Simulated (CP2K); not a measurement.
# C4H9P (SMILES CP1CCC1): a chain of runs

We compute a structure relaxation (GFN1-xTB), then the harmonic vibrations of C4H9P. 

The results are computed with CP2K 2026.2.

## 1. The structure to begin with

The species is C4H9P (14 atoms), typed as a singlet with charge 0. SMILES: `CP1CCC1`. The start is not the relaxed shape. The run starts from this shape.

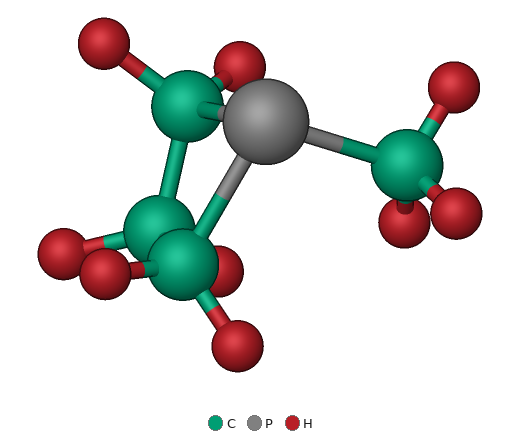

Viewed from a chosen angle; carbon teal, phosphorus grey, hydrogen red.

## 2. A structure relaxation at GFN1-xTB (run 1)

Contents of gas.inp:

```
&GLOBAL
 PROJECT_NAME gas
 RUN_TYPE GEO_OPT
 PRINT_LEVEL LOW
&END GLOBAL

# ionic moves
&MOTION
 &GEO_OPT
  OPTIMIZER LBFGS
  MAX_ITER 100
  MAX_FORCE 1.0E-04
  RMS_FORCE 6.7E-05
 &END GEO_OPT
 # extra output
 &PRINT
  &TRAJECTORY
   &EACH
    GEO_OPT 1
   &END EACH
  &END TRAJECTORY
  &FORCES ON
   &EACH
    GEO_OPT 1
   &END EACH
  &END FORCES
  &RESTART OFF
  &END RESTART
  &RESTART_HISTORY OFF
  &END RESTART_HISTORY
 &END PRINT
&END MOTION

&FORCE_EVAL
 METHOD QUICKSTEP
 &DFT
  CHARGE 0
  MULTIPLICITY 1
  # Quickstep
  &QS
   METHOD XTB
   EPS_DEFAULT 1.0E-10
   &XTB
    GFN_TYPE 1
    CHECK_ATOMIC_CHARGES F
   &END XTB
  &END QS
  # isolated system
  &POISSON
   PERIODIC NONE
   POISSON_SOLVER ANALYTIC
  &END POISSON
  # self-consistent field
  &SCF
   SCF_GUESS ATOMIC
   EPS_SCF 1.0E-07
   MAX_SCF 100
   ADDED_MOS 8
   &DIAGONALIZATION
    ALGORITHM STANDARD
   &END DIAGONALIZATION
   &MIXING
    METHOD BROYDEN_MIXING
    ALPHA 0.2
    NBUFFER 8
   &END MIXING
  &END SCF
  &PRINT
   &MOMENTS
    PERIODIC F
    REFERENCE COM
    MAX_MOMENT 1
   &END MOMENTS
   &MULLIKEN OFF
   &END MULLIKEN
   &HIRSHFELD OFF
   &END HIRSHFELD
  &END PRINT
 &END DFT
 # atoms, cell and kinds
 &SUBSYS
  &CELL
   ABC [angstrom] 12.2 11.7 11.5
   PERIODIC NONE
  &END CELL
  &COORD
   SCALED T
   C    0.37738926   0.58978838   0.48315935
   P    0.52212844   0.59873299   0.44435883
   C    0.57812352   0.52095923   0.57663622
   C    0.56082426   0.40711171   0.52568717
   C    0.54426844   0.44076265   0.40276691
   H    0.35177352   0.51044402   0.52472335
   H    0.35920787   0.65999803   0.54036857
   H    0.32656533   0.59693872   0.40466596
   H    0.67343467   0.54729393   0.58840404
   H    0.53746008   0.54425410   0.65365630
   H    0.63307328   0.34000197   0.53981178
   H    0.48849025   0.36721590   0.56936535
   H    0.47115557   0.39995402   0.35756317
   H    0.61558598   0.42830316   0.34634370
  &END COORD
 &END SUBSYS
&END FORCE_EVAL
```

The run is started by

```
$ OMP_NUM_THREADS=1 cp2k.psmp gas.inp > gas.out
```

Output:

```text
CP2K| version string:                                       CP2K version 2026.2
 CP2K| Input file name                                                   gas.inp

 GLOBAL| Basis set file name                                           BASIS_SET
 GLOBAL| Potential file name                                           POTENTIAL
 GLOBAL| Coordinate file name                                      __STD_INPUT__
 GLOBAL| Method name                                                        CP2K
 GLOBAL| Project name                                                        gas
 GLOBAL| Run type                                                        GEO_OPT
 GLOBAL| FFT library                                                       FFTW3
 GLOBAL| Diagonalization library                                       ScaLAPACK
 GLOBAL| Global print level                                                  LOW
 GLOBAL| Total number of message passing processes                             1
 GLOBAL| Number of threads for this process                                    1
 GLOBAL| CPU model name                                 Intel(R) Xeon(R) 6975P-C

 GENERATE|  Preliminary Number of Bonds generated:                             0
 GENERATE|  Achieved consistency in connectivity generation.

 TOTAL NUMBERS AND MAXIMUM NUMBERS

[... 187 lines left out ...]
  *** SCF run converged in    51 steps ***
[... 316 lines left out ...]
  Electronic energy:                                            0.00077964473230
[... 253 lines left out ...]
 OPT| Convergence limit for RMS gradient                            0.0000670000
[... 252 lines left out ...]
 OPT| Convergence limit for maximum step size                       0.0030000000
[... 238 lines left out ...]
 TB_DIPOLE| Dipole type                                             non-periodic
[... 229 lines left out ...]
  Repulsive potential energy:                                   0.19326860897796
[... 206 lines left out ...]
 OPT| Maximum gradient is converged                                           NO
[... 241 lines left out ...]
 OPT| Total energy [hartree]                                      -15.9229192820
[... 246 lines left out ...]
  Total energy:                                               -15.92292722984587
[... 255 lines left out ...]
  *** SCF run converged in    25 steps ***
[... 204 lines left out ...]
 TB_DIPOLE| Derivative [a.u.]       0.00000000       0.00000000       0.00000000
[... 29 lines left out ...]
 -------------------------------------------------------------------------------
```

It took 2.5 s on 1 thread of Intel Xeon 6975P-C (Granite Rapids), shared host; peak memory 0.19 GiB.

Step by step:

```
step  energy from the first frame kept (eV)  largest force (eV/Å)
   1                                 0.0000                0.9528
   3                                -0.0538                0.2462
   5                                -0.0663                0.2899
   7                                -0.0701                0.0610
   9                                -0.0712                0.1660
  11                                -0.0717                0.0280
  13                                -0.0721                0.0575
  15                                -0.0727                0.0427
  17                                -0.0731                0.0386
  19                                -0.0738                0.0627
  21                                -0.0744                0.0359
  23                                -0.0748                0.0275
  25                                -0.0750                0.0235
  27                                -0.0753                0.0367
  29                                -0.0758                0.0338
  31                                -0.0762                0.0329
  33                                -0.0763                0.0177
  35                                -0.0764                0.0155
  37                                -0.0765                0.0068
  39                                -0.0765                0.0041
```

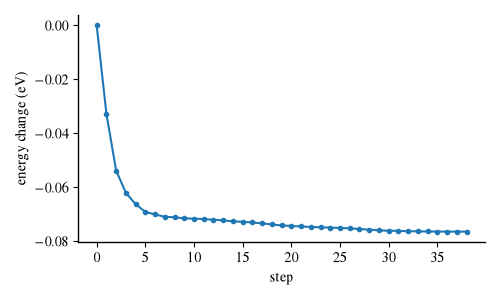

Energy along the run.

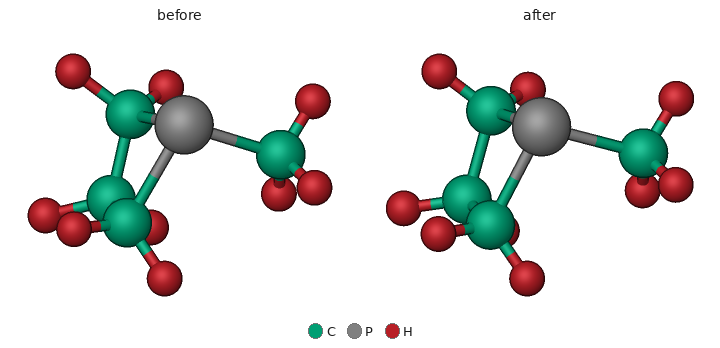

Before and after, at one scale.

After the run. Bond lengths: C1–P2 1.870 Å, P2–C3 1.886 Å, C3–C4 1.543 Å, P2–C5 1.886 Å, C4–C5 1.543 Å, C1–H6 1.091 Å, C1–H7 1.090 Å, C1–H8 1.090 Å, C3–H9 1.091 Å, C3–H10 1.091 Å, C4–H11 1.093 Å, C4–H12 1.092 Å, C5–H13 1.091 Å, C5–H14 1.091 Å. Some angles: C1–P2–C3 98.7°, C1–P2–C5 98.6°, C3–P2–C5 76.4°, P2–C3–C4 92.0°, C3–C4–C5 98.2°, P2–C5–C4 92.1°, P2–C1–H6 113.5°, P2–C1–H7 109.4°, P2–C1–H8 109.3°, P2–C3–H9 112.4°.

## 3. Vibrational wavenumbers at GFN1-xTB (run 2)

Contents of molecule.xyz:

```xyz
14

C      4.587599     6.942258     5.528920
P      6.407527     6.947324     5.097789
C      7.073643     6.132433     6.662804
C      6.918503     4.720600     6.060068
C      6.587172     5.134308     4.611018
H      4.265517     6.036577     6.043987
H      4.364113     7.798786     6.165542
H      4.000190     7.047439     4.616274
H      8.117950     6.387524     6.851412
H      6.514308     6.293952     7.585399
H      7.820167     4.108186     6.143858
H      6.091651     4.175781     6.521416
H      5.708187     4.643620     4.190784
H      7.425136     4.966790     3.932102
```

Contents of calc.py:

```python
import numpy as np
from ase.io import read
from ase.calculators.cp2k import CP2K
from ase.vibrations import Vibrations
from ase.thermochemistry import IdealGasThermo

atoms = read("molecule.xyz")
atoms.set_cell([12.1, 11.7, 11.7])
atoms.center()
template = """
&FORCE_EVAL
  METHOD QS
  &DFT
    &QS
      METHOD XTB
      EPS_DEFAULT 1.0E-10
      &XTB
        GFN_TYPE 1
        CHECK_ATOMIC_CHARGES F
      &END XTB
    &END QS
    &POISSON
      PERIODIC NONE
      POISSON_SOLVER ANALYTIC
    &END POISSON
    &SCF
      SCF_GUESS ATOMIC
      EPS_SCF 1.0E-08
      MAX_SCF 100
      ADDED_MOS 8
      &DIAGONALIZATION
        ALGORITHM STANDARD
      &END DIAGONALIZATION
      &MIXING
        METHOD BROYDEN_MIXING
        ALPHA 0.2
        NBUFFER 8
      &END MIXING
    &END SCF
    ! extra output
    &PRINT
      &MOMENTS
        PERIODIC F
        REFERENCE COM
        MAX_MOMENT 1
      &END MOMENTS
      &MULLIKEN OFF
      &END MULLIKEN
      &HIRSHFELD OFF
      &END HIRSHFELD
    &END PRINT
  &END DFT
  &SUBSYS
  &END SUBSYS
&END FORCE_EVAL
"""
cp2k = CP2K(command="cp2k.psmp -s", label="calc", inp=template, basis_set=None, basis_set_file=None, potential_file=None, pseudo_potential=None, xc=None, cutoff=None, max_scf=None, charge=None, uks=False,
            force_eval_method=None, print_level="LOW", poisson_solver=None, stress_tensor=False)
atoms.calc = cp2k
energy = atoms.get_potential_energy()
print(f"energy {energy:.6f} eV")
vib = Vibrations(atoms, delta=0.005)
vib.run()
vib.summary()
modes = vib.get_energies()[-36:]
thermo = IdealGasThermo(vib_energies=modes, potentialenergy=energy, atoms=atoms, geometry="nonlinear", symmetrynumber=1, spin=0, ignore_imag_modes=True)
thermo.get_gibbs_energy(temperature=500, pressure=101325.0)
```

The run is started by

```
$ OMP_NUM_THREADS=1 python calc.py
```

Output:

```text
energy -433.284992 eV
---------------------
  #    meV     cm^-1
---------------------
  0    0.0i      0.1i
  1    0.0i      0.0i
  2    0.0i      0.0i
  3    0.3       2.7
  4    0.8       6.2
  5    0.9       7.4
  6   12.2      98.4
  7   18.7     150.7
  8   28.8     232.2
  9   31.9     257.2
 10   66.8     539.1
 11   83.4     672.3
 12   83.6     674.3
 13   88.4     713.2
 14   88.6     714.6
 15   97.3     784.8
 16  102.3     825.1
 17  104.2     840.7
 18  112.0     903.1
 19  121.3     978.3
 20  122.0     984.1
 21  126.9    1023.5
 22  142.9    1152.7
 23  144.7    1167.0
 24  147.6    1190.8
 25  149.8    1207.9
 26  157.8    1272.7
 27  162.6    1311.8
 28  178.1    1436.6
 29  178.4    1438.9
 30  179.0    1443.8
 31  180.2    1453.1
 32  181.7    1465.3
 33  373.4    3011.9
 34  374.0    3016.5
 35  374.6    3021.7
 36  375.0    3024.7
 37  376.4    3035.5
 38  377.7    3046.6
 39  378.6    3054.0
 40  378.9    3055.9
 41  379.3    3059.1
---------------------
Zero-point energy: 3.241 eV
Enthalpy components at T = 500.00 K:
===============================
Enthalpy components at T = 500.00 K:
===============================
E_pot               -433.285 eV
E_ZPE                  3.240 eV
Cv_trans (0->T)        0.065 eV
Cv_rot (0->T)          0.065 eV
Cv_vib (0->T)          0.310 eV
-------------------------------
U                   -429.607 eV
===============================
(C_v -> C_p)           0.043 eV
-------------------------------
H                   -429.563 eV
===============================

Entropy components at T = 500.00 K and P = 101325.0 Pa:
=================================================
{"":15s}{"S":13s}     {"T*S:13s}
S_trans (1 bar)    0.0018185 eV/K        0.909 eV
S_rot              0.0011948 eV/K        0.597 eV
S_elec             0.0000000 eV/K        0.000 eV
S_vib              0.0010895 eV/K        0.545 eV
S (1 bar -> P)    -0.0000011 eV/K       -0.001 eV
-------------------------------------------------
S                  0.0041016 eV/K        2.051 eV
=================================================

Free energy components at T = 500.00 K and P = 101325.0 Pa:
=======================
    H       -429.563 eV
 -T*S         -2.051 eV
-----------------------
    G       -431.614 eV
=======================
```

calc.out, cut to the lines that bear on the results:

```text
CP2K| version string:                                       CP2K version 2026.2
[...]
 GLOBAL| Method name                                                        CP2K
[...]
 GLOBAL| Run type                                                   ENERGY_FORCE
[...]
 *** WARNING in qs_kind_types.F:2330 :: Information provided in the input ***
[... 114 lines left out ...]
  Electronic energy:                                            0.00079676511949
[...]
  *** SCF run converged in    30 steps ***
[...]
  *** SCF run converged in    49 steps ***
[...]
 TB_DIPOLE| Moment [Debye]         -0.21138063       0.12886668      -0.01341084
 TB_DIPOLE| Derivative [a.u.]       0.00000000       0.00000000       0.00000000
 ENERGY| Total FORCE_EVAL ( QS ) energy [hartree]            -15.92
```

Run time: 6 s. Hardware: 1 thread of Intel Xeon 6975P-C (Granite Rapids), shared host; peak memory 0.19 GiB.

## 4. Results

```
                                                               quantity             value
                               run 1, GFN1-xTB: total energy at the end      -15.92293 Eh
             run 1, GFN1-xTB: dipole moment (from atomic charges alone)            0.25 D
                                     run 1, GFN1-xTB: dispersion energy     -14.09 kJ/mol
                                     run 2, GFN1-xTB: dispersion energy     -14.10 kJ/mol
                            run 2, GFN1-xTB: lowest harmonic wavenumber           98 cm⁻¹
                           run 2, GFN1-xTB: highest harmonic wavenumber         3059 cm⁻¹
                                     run 2, GFN1-xTB: zero-point energy      312.6 kJ/mol
run 2, GFN1-xTB: ideal-gas entropy at 500 K (symmetry number 1 as used)  94.6 cal/(mol K)
```

**Reading.** The optimisation (run 1, GFN1-xTB) took 38 steps and changed the energy by -0.587 eV. All 36 modes are real, so the shape is a minimum at this level.
